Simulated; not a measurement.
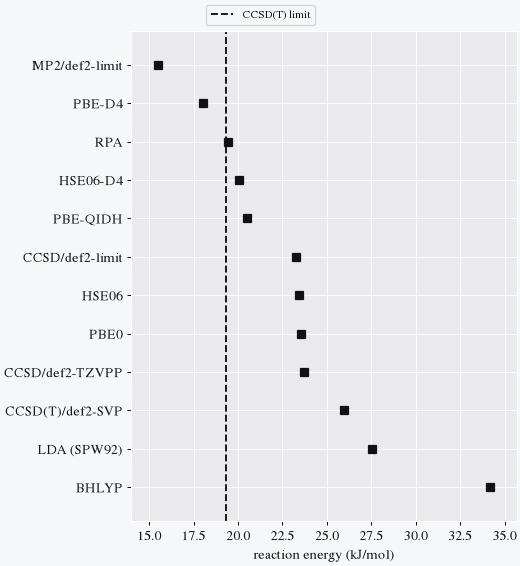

Electronic reaction energy of BN₂H₅ (NBN) + GeH₄S ([SH][GeH3]) → BGeNH₆S (NB[S][GeH3]) + NH₃ (N) (SMILES in brackets) at several levels (functionals in def2-TZVPP unless a basis is named), isolated molecules at PBE0-D4 triple-zeta geometries, minima by their frequencies, no zero-point or thermal terms. The line is frozen-core CCSD(T) at the basis limit (MP2 extrapolated from triple and quadruple zeta, plus CCSD(T) less MP2 in a smaller set). RPA and PBE-QIDH hold a correlation term that converges slowly with the basis, so part of the distance to the limit is basis error. No dispersion term is added to PBE-QIDH, HSE06, PBE0 and BHLYP. The distance of CCSD/def2-TZVPP and CCSD(T)/def2-SVP to the limit includes basis error.

**Which level comes closest to the line (CCSD(T) limit), and which misses most?**

Closest RPA (19.5 kJ/mol), against 19.3 kJ/mol; farthest BHLYP (34.2 kJ/mol).

**Give the values.**

```csv
level,kJ/mol,less CCSD(T) limit
MP2/def2-limit,15.5,−3.8
PBE-D4,18.0,−1.3
RPA,19.5,0.2
HSE06-D4,20.0,0.7
PBE-QIDH,20.5,1.2
CCSD/def2-limit,23.2,3.9
HSE06,23.4,4.1
PBE0,23.5,4.2
CCSD/def2-TZVPP,23.7,4.4
CCSD(T)/def2-SVP,26.0,6.7
LDA (SPW92),27.6,8.3
BHLYP,34.2,14.9
CCSD(T) limit,19.3,0.0
```

Note: no scalar relativity up to krypton; outer-core shells are correlated without core-valence functions, which makes the correlated values less sure; one conformer of each flexible molecule.
